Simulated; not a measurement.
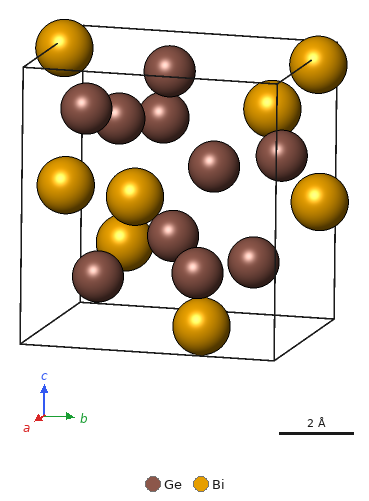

Starting frame of a dynamics run of an amorphous cell of composition Ge5Bi3 (16 atoms in the cell). It starts from the last geometry of an earlier run, with fresh velocities. The picture is a spheres-only view of the simulation cell, seen slightly off an axis.

Method: DFT PBE, scalar-relativistic, plane waves, PAW.

The input:
```yaml
crystal:
  lattice:
    - [7.330218, -0.173646, -0.188474]
    - [-0.173646, 7.025293, -0.130189]
    - [-0.188474, -0.130189, 7.579575]
  atoms:
    - { symbol: Ge, position: [0.3173366746, 0.4371666999, 0.314216363] }
    - { symbol: Ge, position: [0.6564265659, 0.8342663589, 0.2937059085] }
    - { symbol: Ge, position: [0.1582576036, 0.3570160438, 0.7130665593] }
    - { symbol: Ge, position: [0.5875338612, 0.2069174775, 0.1945429348] }
    - { symbol: Ge, position: [0.8905713765, 0.2246605396, 0.8477287413] }
    - { symbol: Ge, position: [0.8249159789, 0.5354988506, 0.9913681768] }
    - { symbol: Ge, position: [0.9730234145, 0.6887186068, 0.2942938524] }
    - { symbol: Ge, position: [0.6917163219, 0.9488998824, 0.6913603271] }
    - { symbol: Ge, position: [0.4930474608, 0.2617041783, 0.7540627586] }
    - { symbol: Ge, position: [0.4468647397, 0.625770348, 0.5955537263] }
    - { symbol: Bi, position: [0.779287427, 0.393840846, 0.5228122514] }
    - { symbol: Bi, position: [0.2559157052, 0.9983192726, 0.4616384704] }
    - { symbol: Bi, position: [0.0586323133, 0.7616628333, 0.7531504525] }
    - { symbol: Bi, position: [0.0236539947, 0.1792677278, 0.2305558466] }
    - { symbol: Bi, position: [0.4509097546, 0.5844702619, 0.0169567309] }
    - { symbol: Bi, position: [0.3306871369, 0.0043504182, 0.9687496029] }
  symmetry: { detect: false }
basis:
  ecutwfc: 420
  xc_grid: 1
kpoints:
  mp_grid: { grid: [1, 1, 1], shift: [0.25, 0.25, 0.25] }
hamiltonian:
  xc: pbe
scf:
  occupations: { method: fermi_dirac, width: 0.05 }
  lower_state_search: "off"
  convergence: { dr2_threshold: 1.0e-05 }
output:
  forces: true
  stress: true
md:
  timestep: 3.0
  n_steps: 109
  ensemble: nvt_langevin
  friction: 0.03
  temperature: 560.0
  initial_velocities: maxwell_boltzmann
  seed: 82121
```

Run as
```bash
dft run input.yaml --threads 2 --pin off --max-ram 5120MiB --backend cpu --events-out ev --progress --plain --runs-dir out
```

Question: Predict how the run goes.

Answer: Over the second half the temperature averages 600 K (spread ±130 K). The potential energy still changes at the end, so equilibrium isn't shown. The potential energy in the second half lies on average 38.9 meV per atom below the first frame. The mean pressure there is 7.1 GPa. In the second half of the run the atoms are, in the root-mean-square, this far from where they began (common drift taken out): Ge 0.37 Å, Bi 0.27 Å. That is small against the typical shortest distance between atoms in the first frame, about 2.6 Å: the atoms vibrate about their sites and the arrangement holds.

Along the run (each row but the first and the last is the mean over the interval that it begins):

| time (fs) | potential energy (meV/atom) | T (K) | p (GPa) |
| --- | --- | --- | --- |
| 0.0 | 0.0 | 525 | 7.0 |
| 54.0 | -24.6 | 680 | 7.2 |
| 108.0 | -40.0 | 593 | 7.6 |
| 162.0 | -23.4 | 533 | 7.8 |
| 216.0 | -44.2 | 568 | 6.8 |
| 270.0 | -49.6 | 688 | 6.8 |
| 324.0 | -33.2 | 574 | 6.9 |

The paths of the atoms:

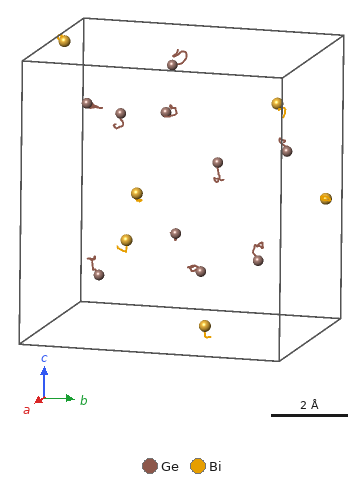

Limits of the set-up: the periodic images lie only 7.0 Å apart, so the values are limited by the cell's size.

Run time: the PBE dynamics run behind this (16 atoms in its input) took 3.7 min on 2 threads of Arm Neoverse V2, with a peak memory of 0.61 GiB. The host was shared, and the program was a development build.
